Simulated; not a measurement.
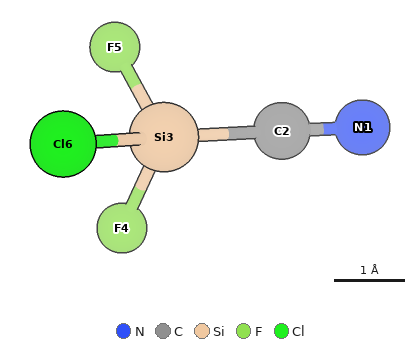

Figure 1. The structure (ball-and-stick view, seen at a tilt; atoms are numbered from 1 in the order of the input).

## Single-point calculation of CClF₂NSi (charge −1)

- system: CClF₂NSi, charge −1, multiplicity 2
- method: r2SCAN/def2-SVP, UKS

The geometry was optimised with r2SCAN/def2-SVP.

### Input
```yaml
crystal:
  periodic: [false, false, false]
  atoms:
    - symbol: N
      position_ang: [2.146816, -1.387231, 0.856700]
    - symbol: C
      position_ang: [1.211987, -0.886635, 0.348215]
    - symbol: Si
      position_ang: [-0.288393, 0.308964, 0.040196]
    - symbol: F
      position_ang: [-1.421772, -0.859706, -0.205208]
    - symbol: F
      position_ang: [0.146920, 0.781548, -1.475692]
    - symbol: Cl
      position_ang: [-1.753657, 1.979060, 0.389588]
basis:
  gaussian: {orbitals: def2-SVP}
hamiltonian: {xc: r2scan}
total_charge: -1
magnetization: {spin_polarized: true, initial_magnetization: 1}
```

Launched with:
```bash
dft run molecule.yaml --threads 1 --pin off --max-ram 3480MiB --events-out events.jsonl --progress --plain --runs-dir runs
```

### The program's output
```
Functional definition: r2SCAN
  name "r2SCAN"
  parameter k0 = 0.174
  parameter k1 = 0.065
  parameter a1 = 4.9479
  exchange = r2scan_x(k0 = k0, k1 = k1, a1 = a1)
  correlation = r2scan_c
1017 factors; their error is unknown
mean field evaluation 1: about -28342.1202 eV, gradient 3.2e1 eV
mean field evaluation 2: about -28281.7989 eV, gradient 9.5e1 eV
mean field evaluation 4: about -28347.3912 eV, gradient 1.2e1 eV
mean field evaluation 8: about -28348.0683 eV, gradient 1.1e-1 eV
mean field evaluation 16: about -28347.9995 eV, gradient 8.8e-4 eV
mean field -28347.99954436 eV, -1041.7697682909 hartree, gradient 4.0e-5 eV, S^2 0.755129; 0 other end points of the search recorded, 0 dependent functions left out
reference -28347.99955216 eV, -1041.7697685777 hartree; 32, 31 occupied and 60, 61 virtual orbitals, 1017 factors
Total energy: -28347.99955216 eV, -1041.7697685777 hartree
```

### Summary

- outcome: converged
- total energy: −1041.769769 hartree
- basis functions: 92
- ⟨S²⟩: 0.755
- SCF solution under orbital rotations: stable
- hardware: 1 thread of Arm Neoverse V2, 24 GiB of memory available, shared host
- wall time: 13 s
- peak memory: 0.19 GiB
